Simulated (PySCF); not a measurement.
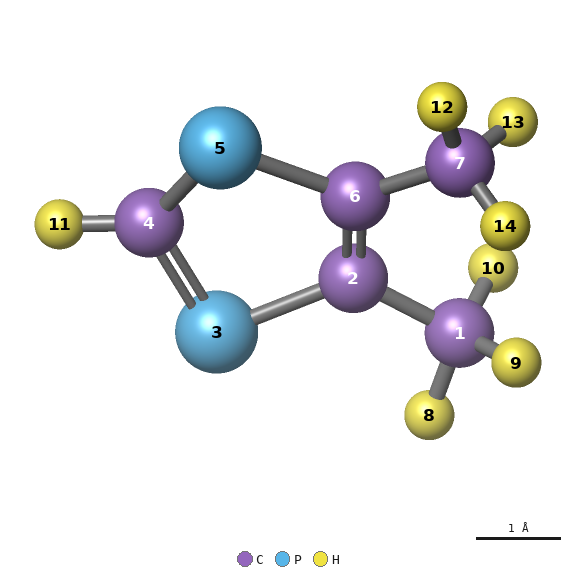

The view is orthographic, and the bar gives the scale. Charge −1, singlet. Geometry: a distorted geometry made from a computed GFN2-xTB structure, not a minimum.

Write Cartesian coordinates in Å in the frame of the picture: x to the right, y up, z towards the viewer, origin at the mean of the atomic positions.

```xyz
14
C5H7P2
C    1.08  -1.08  -1.01
C   -0.19  -0.43  -0.57
P   -1.83  -1.07  -0.97
C   -2.64   0.24  -0.09
P   -1.79   1.14   1.01
C   -0.17   0.56   0.44
C    1.09   0.96   1.14
H    0.72  -2.07  -1.55
H    1.76  -1.44  -0.25
H    1.48  -0.30  -1.82
H   -3.72   0.22  -0.22
H    0.87   1.63   1.96
H    1.72   1.45   0.34
H    1.63   0.20   1.59
```

The PBE0/pcSseg-1 NMR shielding run behind this (14 atoms in its input) took 25 s of wall time on one thread of Arm Neoverse V1, with a peak memory of 0.78 GiB. The host was shared with other jobs, which can slow a run.
